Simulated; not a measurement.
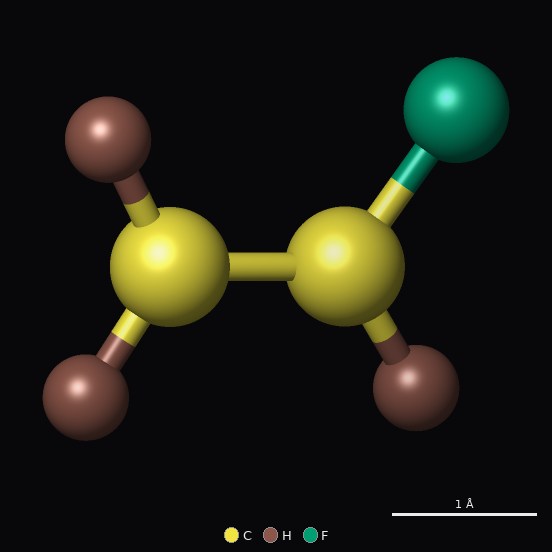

Ball-and-stick drawing of a structure. Every bond is drawn as one stick, whatever its order.

> Count the atoms of each element.

C2H3F, 6 atoms: 2 carbon, 3 hydrogen and 1 fluorine.

> Count the bonded pairs by element.

3 C–H, 1 C–F, 1 C–C. Sticks follow a distance rule.

> How many atoms are distinct by symmetry?

6: 1 C, 1 H, 1 H, 1 C, 1 F, 1 H.

> What is the point group of this geometry?

Cs.

More results for the same structure follow; atom numbers are the same in all pictures, views and colours differ. The computed structure is the end point of a PBE0-D4/def2-TZVP optimisation.

### Shape

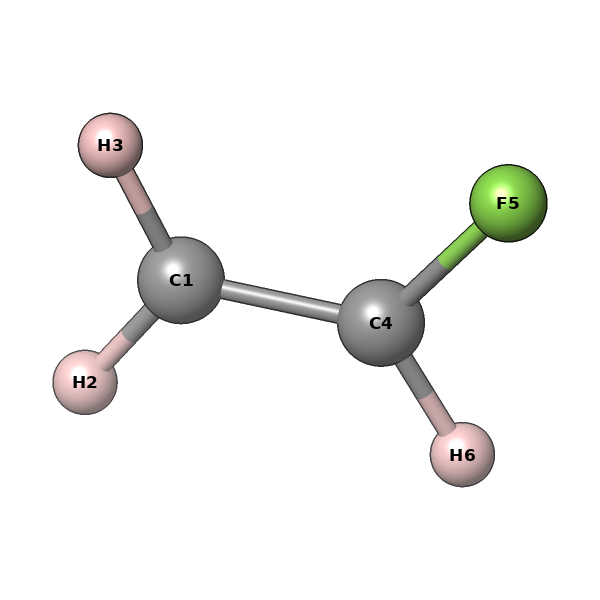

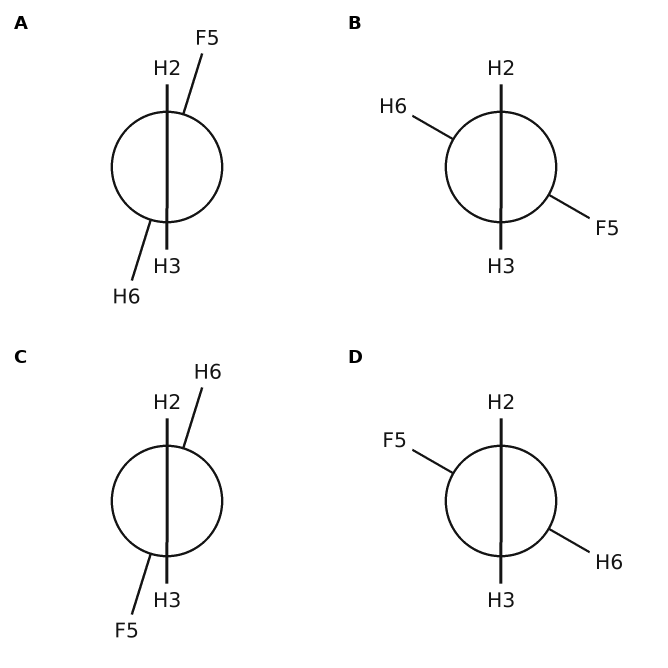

Distant atoms are faded towards the background colour. Bonds that would overlap in a projection are set slightly apart.

> Which Newman projection shows the view along C1–C4, with C1 in front?

C. The torsion angle H2–C1–C4–F5 is 180°, antiperiplanar (anti).

### Dipole moment

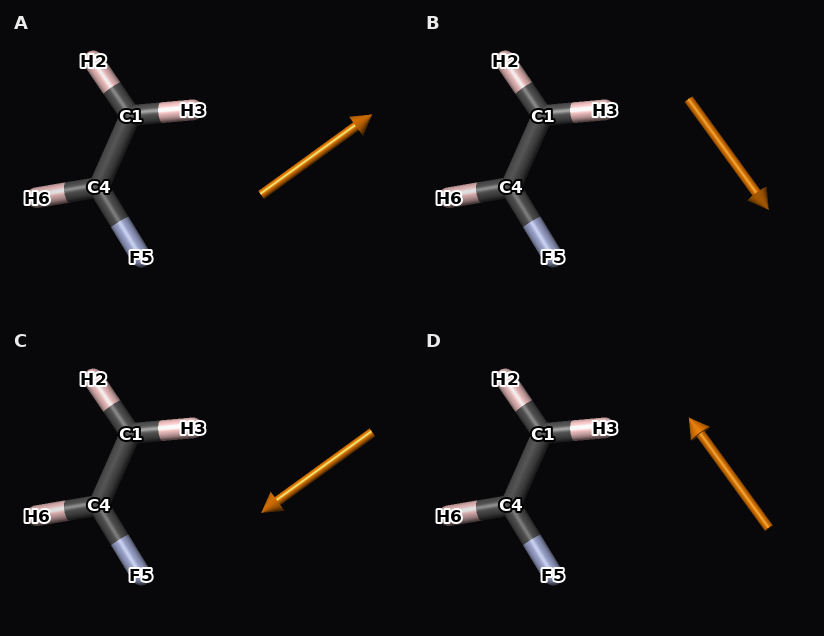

The same molecule four times, each with an arrow. Properties computed with RKS PBE0-D4/def2-TZVP.

> Which arrow points along the dipole moment, from the negative to the positive end?

D. The dipole moment is 1.34 D; it points from the side of F5 to the side of H2 (the outermost atoms at the two ends).

### Charges

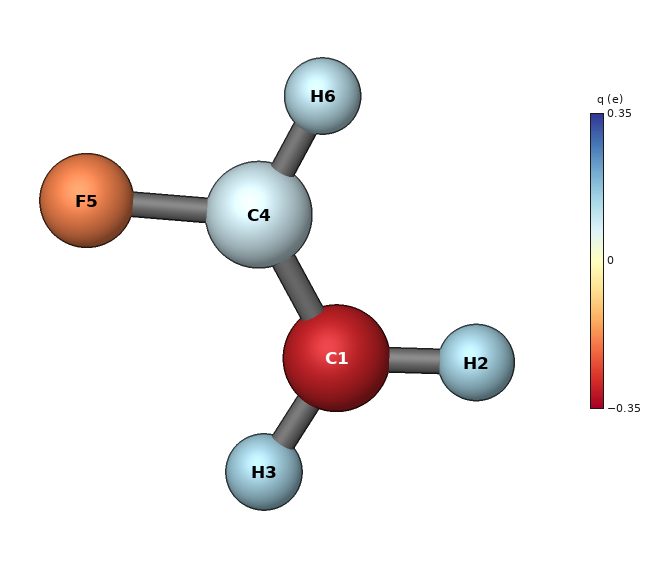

Atoms are coloured by their Mulliken charges. Properties computed with RKS PBE0-D4/def2-TZVP.

> Which atom carries the highest charge (most positive or least negative)?

H2, H3 (0.14 e).

> And the lowest?

C1 (−0.30 e).

List the Mulliken charges.

```
atom  value (e)
  C1      −0.30
  H2       0.14
  H3       0.14
  C4       0.09
  F5      −0.19
  H6       0.12
```

### Vibrations

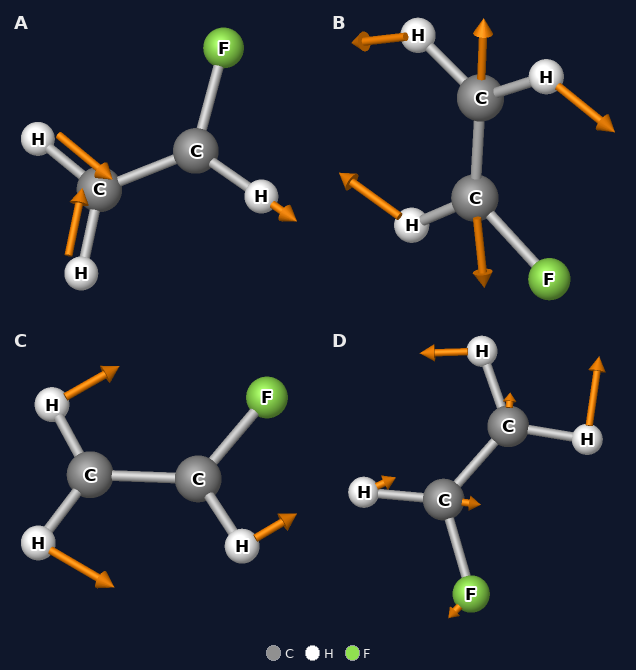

4 normal modes of one molecule or complex, as arrows. Harmonic vibrations computed with RKS PBE0-D4/def2-TZVP at a stationary point of the same level.

> Match the panels to the wavenumbers 488 cm⁻¹, 1410 cm⁻¹, 1732 cm⁻¹, 3185 cm⁻¹.

A: 3185 cm⁻¹, in-phase stretching of 2 C–H bonds
B: 1732 cm⁻¹
C: 1410 cm⁻¹, angle bending
D: 488 cm⁻¹, angle bending

Mulliken values depend strongly on the basis set and can even reverse the polarity of a bond.

Wall-clock times with 6 atoms in the input: PBE0-D4/def2-TZVP relaxation, 4.6 s; PBE0-D4/def2-TZVP vibrational analysis, 19 s. They ran on 4 threads (processor not recorded). Each time covers all that its run computed. The program was a development build.
